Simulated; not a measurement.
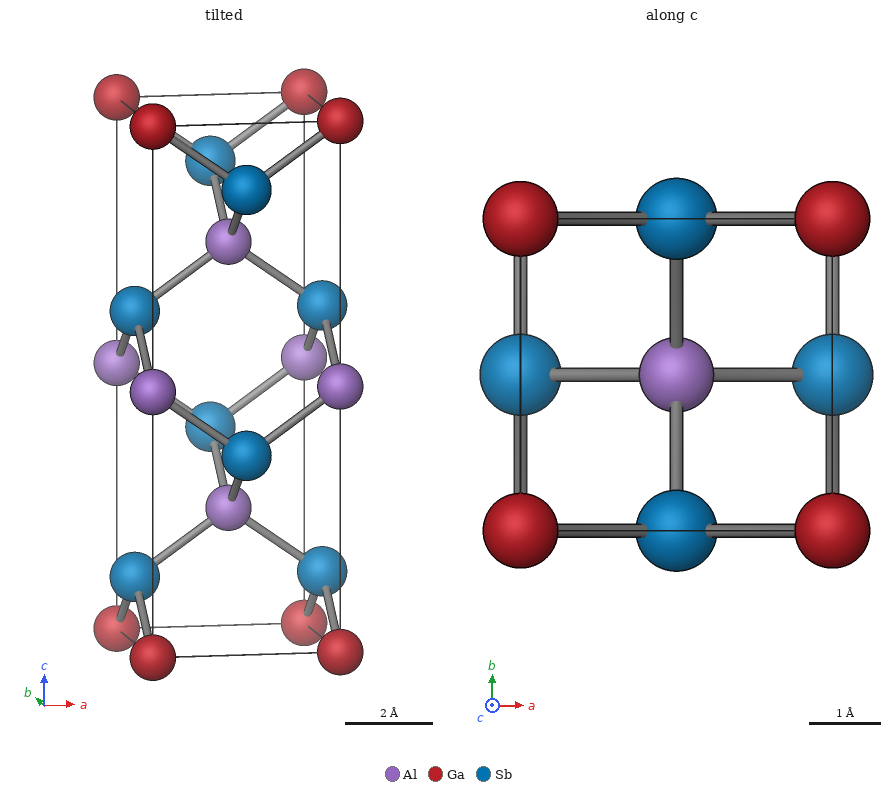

Crystal structure, ball-and-stick style, seen slightly off an axis and along the c axis. The conventional unit cell is outlined; an atom on or near a face, edge or corner is repeated at each equivalent position.

Al$_{3}$GaSb$_{4}$, space group P-4m2 (No. 115), a = 4.405 Å, b = 4.405 Å, c = 12.413 Å, α = 90.00°, β = 90.00°, γ = 90.00°. Provenance: a structure type filled with these elements by a generator (whether the compound takes this form wasn't checked). Earlier steps of the study, as a rule a relaxation of our own, may have changed the cell and positions, so they can lie some per cent off the listed ones. It went into a calculation with the program.

This one geometry was computed with an electronic-structure code (DFT, plane waves, PAW) at three levels of theory: r2SCAN, PBE with spin-orbit coupling and PBE.

> How does the band gap change with the level of theory?

PBE with spin-orbit coupling: a gap of 0.54 eV, direct; PBE: a gap of 0.74 eV, direct; r2SCAN: a gap of 1.08 eV, indirect.

> Collect the results in a table.

| level | cutoff (eV) | k-mesh of the run's cell | gap (eV) | pressure (GPa) |
| --- | --- | --- | --- | --- |
| r2SCAN | 500 | 6×6×4 | 1.08 | -1.4 |
| PBE with spin-orbit coupling | 420 | 6×6×4 | 0.54 | 0.0 |
| PBE | 420 | 6×6×4 | 0.74 | 0.0 |

Gaps are taken on the k-mesh, the band path or extra points of each run.

Wall time of the runs with 8 atoms in the input: PBE single point, 90 s; r2SCAN single point, 2.4 min; PBE single point with spin-orbit coupling, 4.1 min. They ran on 4 threads of Arm Neoverse V1. Launch command: `dft run input.yaml --threads 4 --pin off --max-ram 8192MiB --backend cpu --events-out ev --progress --plain --runs-dir out`. This isn't a like-for-like benchmark. The hosts were shared, and the program was a development build.
